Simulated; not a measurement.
# C_N in GaN: formation energy and charge states

C on an N site (C_N) in GaN (F4̄3m), in a supercell of 54 atoms. The total energies were computed with r²SCAN. Formation energies are given with chemical potentials of the pure elements. For N that is the N-rich limit. Other conditions shift all charge states alike, by an amount that depends on the compounds of C too. Each straight piece belongs to one charge state, whose charge is the slope; dots mark the transition levels.

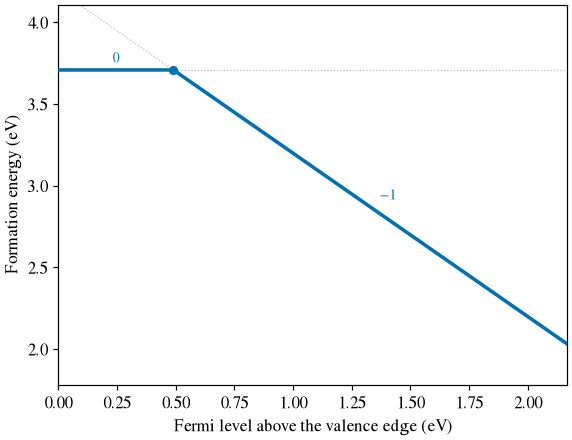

## Questions

1. Which charge state is the lowest with the Fermi level 1.3 eV above the valence edge, and what does the defect cost there?
2. Where is the level ε(0/−1)?
3. Does it act as a donor or an acceptor when the Fermi level is in the middle of the gap?

## Answers

1. −1, at 2.90 eV.
2. 0.49 eV above the valence edge, which is 1.68 eV below the conduction edge.
3. As an acceptor: it is negatively charged.

Charge states from +1 to −1 were run. In charge state +1 carriers would sit in a band of the host, so it is left out. Charged states carry corrections for the periodic images and the potential's zero, of up to 0.22 eV. The gap is 2.17 eV in r²SCAN, as a rule still less than the measured one. The chemical potential of C is that of the pure element; where a compound with the host's elements holds it more firmly, the true limit is lower, which raises all these energies alike and leaves the levels alone.

Measured cost of this study's runs, whether or not they are used above, on shared hosts:

| run | level | formula | atoms | charge | k-mesh | cutoff | hardware | runs | wall time |
| --- | --- | --- | --- | --- | --- | --- | --- | --- | --- |
| cell relaxation | r2SCAN | GaN | 2 | 0 | 11×11×11 | 500 eV | 1 × NVIDIA GB200 (shared by up to 2 runs) with 32 threads of Arm Neoverse V2 | 1 | 1.7 s |
| SCF | r2SCAN | GaN | 2 | 0 | 11×11×11 | 500 eV | 1 × NVIDIA GB200 (shared by up to 2 runs) with 32 threads of Arm Neoverse V2 | 1 | 1.1 s |
| SCF | r2SCAN | GaN | 54 | 0 | 1×1×1 | 500 eV | 1 × NVIDIA GB200 (shared by up to 2 runs) with 32 threads of Arm Neoverse V2 | 2 | 1.2 to 1.3 s each |
| relaxation of atoms | r2SCAN | Ga27CN26 | 54 | -1 | 2×2×2 | 500 eV | 1 × NVIDIA GB200 (shared by up to 2 runs) with 32 threads of Arm Neoverse V2 | 1 | 5.3 s |
| relaxation of atoms | r2SCAN, spin-polarised | Ga27CN26 | 54 | 0 | 2×2×2 | 500 eV | 1 × NVIDIA GB200 (shared by up to 2 runs) with 32 threads of Arm Neoverse V2 | 1 | 22 s |
| relaxation of atoms | r2SCAN | Ga27CN26 | 54 | +1 | 2×2×2 | 500 eV | 1 × NVIDIA GB200 (shared by up to 2 runs) with 32 threads of Arm Neoverse V2 | 1 | 12 s |
| relaxation of atoms | r2SCAN, spin-polarised | Ga27CN26 | 54 | +1 | 2×2×2 | 500 eV | 1 × NVIDIA GB200 (shared by up to 2 runs) with 32 threads of Arm Neoverse V2 | 1 | 9.8 s |
| relaxation of atoms | r2SCAN | GaN | 2 | 0 | 6×6×6 | 500 eV | 1 × NVIDIA GB200 (shared by up to 2 runs) with 32 threads of Arm Neoverse V2 | 1 | 2.2 s |
| SCF, from a saved state | r2SCAN | Ga27CN26 | 54 | -1 | 2×2×2 | 500 eV | 1 × NVIDIA GB200 (shared by up to 2 runs) with 32 threads of Arm Neoverse V2 | 1 | 2.3 s |
| SCF and fields at the nuclei, from a saved state | r2SCAN, spin-polarised | Ga27CN26 | 54 | 0 | 2×2×2 | 500 eV | 1 × NVIDIA GB200 (shared by up to 2 runs) with 32 threads of Arm Neoverse V2 | 1 | 5.1 s |
| SCF, from a saved state | r2SCAN | Ga27CN26 | 54 | +1 | 2×2×2 | 500 eV | 1 × NVIDIA GB200 (shared by up to 2 runs) with 32 threads of Arm Neoverse V2 | 1 | 2.5 s |
| SCF and fields at the nuclei, from a saved state | r2SCAN, spin-polarised | Ga27CN26 | 54 | +1 | 2×2×2 | 500 eV | 1 × NVIDIA GB200 (shared by up to 2 runs) with 32 threads of Arm Neoverse V2 | 1 | 5.8 s |
| SCF and bands | r2SCAN | GaN | 2 | 0 | 6×6×6 | 500 eV | 1 × NVIDIA GB200 (shared by up to 2 runs) with 32 threads of Arm Neoverse V2 | 1 | 1.5 s |
| place-levels (post-processing) | r2SCAN | Ga27CN26 | 54 | 0 | – | – | 32 threads of Arm Neoverse V2 | 1 | 0.23 s |

Each time is that of one step. Some steps read the files of earlier runs, which need not all be listed here.
